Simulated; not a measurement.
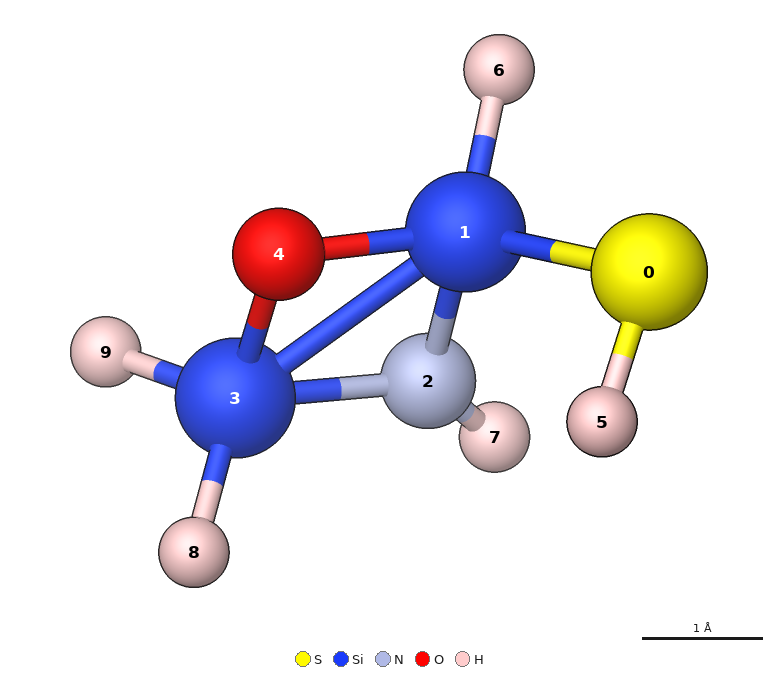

The structure as it stands in the input. Atoms are numbered from 0, in the order of the input.

The calculation was set up as follows.

```yaml
crystal:
  periodic: [false, false, false]
  atoms:
    - {symbol: S, position_ang: [-2.649798, 0.571281, -0.093789]}
    - {symbol: Si, position_ang: [-0.806615, -0.099867, 0.701095]}
    - {symbol: N, position_ang: [0.237073, -0.989960, -0.345847]}
    - {symbol: Si, position_ang: [1.456276, 0.220680, -0.153339]}
    - {symbol: O, position_ang: [0.399136, 1.046828, 0.843472]}
    - {symbol: H, position_ang: [-2.102763, 1.015529, -1.239007]}
    - {symbol: H, position_ang: [-1.185687, -0.713030, 1.992579]}
    - {symbol: H, position_ang: [0.135597, -1.832772, -0.878669]}
    - {symbol: H, position_ang: [1.822973, 0.980808, -1.374817]}
    - {symbol: H, position_ang: [2.693797, -0.199497, 0.548332]}
basis:
  gaussian: {orbitals: "6-31G*"}
magnetization: {spin_polarized: true, initial_magnetization: 0}
hamiltonian: {xc: {name: r2SCAN}, dispersion: rvv10}
md: {timestep: 0.5 fs, n_steps: 50, ensemble: nvt_nose_hoover, temperature: 700, initial_velocities: maxwell_boltzmann, seed: 495}
```

It was started with:

```sh
dft run in.yaml --threads 4 --pin off --events-out ev --progress --plain --max-ram 10444MiB
```

What the program printed (its end):

```
mean field -30204.35655904 eV, -1109.9896302965 hartree, gradient 1.1e-5 eV, S^2 0.000000; 1 other end points of the search recorded, 0 dependent functions left out
the calculation of the forces begins
reference -30204.35657187 eV, -1109.9896307679 hartree; 32, 32 occupied and 65, 65 virtual orbitals, 1157 factors
md step    50: t =    25.00 fs  T =   442.1 K  F+E_penalty+E_count = -30204.35655904 eV  E_kin = 0.457163 eV  conserved = -30203.90903142 eV  (31 SCF iters)
Total energy: -30204.35657187 eV, -1109.9896307679 hartree
Atom 0 at    -2.587548     0.588219    -0.136934 Å, force    -0.531157     0.124863    -0.010589 eV/Å
Atom 1 at    -0.802110    -0.109767     0.751697 Å, force    -0.617423    -0.464179     0.615972 eV/Å
Atom 2 at     0.194180    -1.004873    -0.358554 Å, force    -0.231585     0.512126     0.450702 eV/Å
Atom 3 at     1.416586     0.259326    -0.201961 Å, force    -0.510391    -1.402788     1.262247 eV/Å
Atom 4 at     0.415868     1.024953     0.942440 Å, force     0.471436    -0.154197    -0.235937 eV/Å
Atom 5 at    -2.175715     0.281848    -1.371711 Å, force     0.093530     0.101014    -0.364461 eV/Å
Atom 6 at    -1.348663    -0.648137     2.056097 Å, force     0.553365     0.070761    -0.326050 eV/Å
Atom 7 at     0.069176    -1.925778    -0.751459 Å, force     0.216932     0.029392    -0.148082 eV/Å
Atom 8 at     1.489325     1.134687    -1.334342 Å, force     0.608785     0.539587    -0.878764 eV/Å
Atom 9 at     2.660701    -0.376804     0.372664 Å, force    -0.053493     0.643420    -0.365038 eV/Å
Dipole moment:     0.398075    -0.451227    -0.385633 e Å
```

The calculation finished and met its thresholds.

Time and hardware: the calculation behind this (10 atoms in its input) took 2 min of wall time on 4 threads of Intel Xeon 6975P-C. The host was shared with other jobs. The program was a development build.
